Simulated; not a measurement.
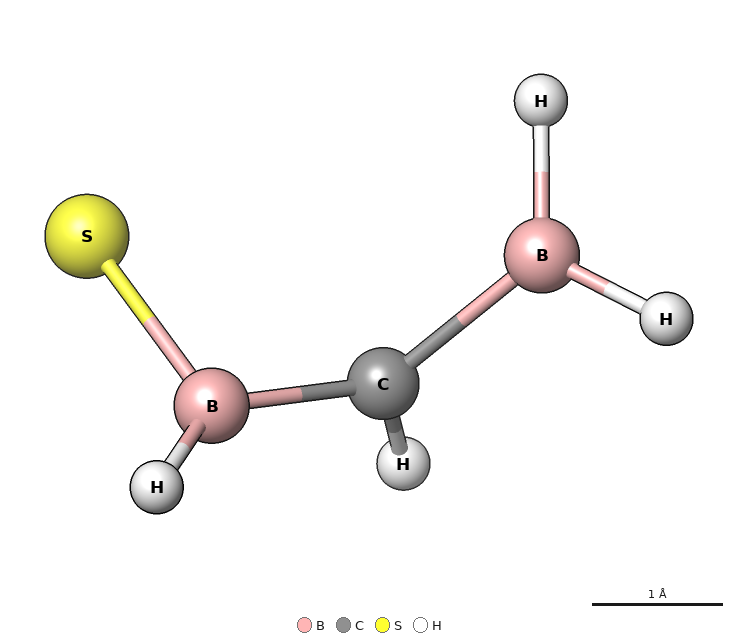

The structure as it stands in the input.

Input file:

```yaml
crystal:
  periodic: [false, false, false]
  atoms:
    - {symbol: B, position_ang: [-0.488316, 1.252458, -0.448651]}
    - {symbol: B, position_ang: [0.892604, -1.020169, 0.428662]}
    - {symbol: C, position_ang: [-0.318617, -0.383030, -0.235698]}
    - {symbol: S, position_ang: [0.157225, -1.118336, 2.166960]}
    - {symbol: H, position_ang: [-0.294309, 1.726442, -1.534899]}
    - {symbol: H, position_ang: [-0.810633, 2.003253, 0.426125]}
    - {symbol: H, position_ang: [-1.038117, -1.042148, -0.649803]}
    - {symbol: H, position_ang: [1.950390, -1.361857, 0.133979]}
basis:
  gaussian: {orbitals: def2-SVP}
hamiltonian: {xc: pbe, dispersion: d4}
relax: {f_tol: 0.03, max_steps: 250}
```

It was started with:

```sh
dft run in.yaml --threads 2 --pin off --events-out ev --progress --plain --max-ram 4352MiB
```

Output (its end):

```
mean field -13275.53722297 eV, -487.8669944617 hartree, gradient 9.2e-6 eV, S^2 0.000000; 1 other end points of the search recorded, 0 dependent functions left out
the calculation of the forces begins
reference -13275.53725531 eV, -487.8669956502 hartree; 18, 18 occupied and 62, 62 virtual orbitals, 903 factors
Total energy: -13275.69579250 eV, -487.8728217844 hartree
Atom 0 at    -0.465609     1.132758    -0.351882 Å, force     0.006094    -0.006992    -0.014992 eV/Å
Atom 1 at     0.946756    -0.916263     0.484327 Å, force     0.007289     0.010995     0.005634 eV/Å
Atom 2 at    -0.421132    -0.368107    -0.076817 Å, force    -0.001619    -0.015390    -0.008332 eV/Å
Atom 3 at    -0.261764    -1.022942     1.725776 Å, force    -0.002047    -0.001880    -0.001262 eV/Å
Atom 4 at    -0.712633     1.502581    -1.487206 Å, force     0.002001     0.011259     0.006445 eV/Å
Atom 5 at    -0.184757     1.945510     0.507900 Å, force    -0.004109    -0.000617     0.002286 eV/Å
Atom 6 at    -0.950697    -1.076378    -0.743492 Å, force     0.004633     0.003717     0.015054 eV/Å
Atom 7 at     2.100062    -1.140545     0.228068 Å, force    -0.012241    -0.001092    -0.004833 eV/Å
Dipole moment:     0.041694    -0.159261    -0.081079 e Å
```

Timing: the run behind this (8 atoms in its input) took 15 s (wall time) on 2 threads of Arm Neoverse V1. The host was shared, so the time is rough. The program was a development build.
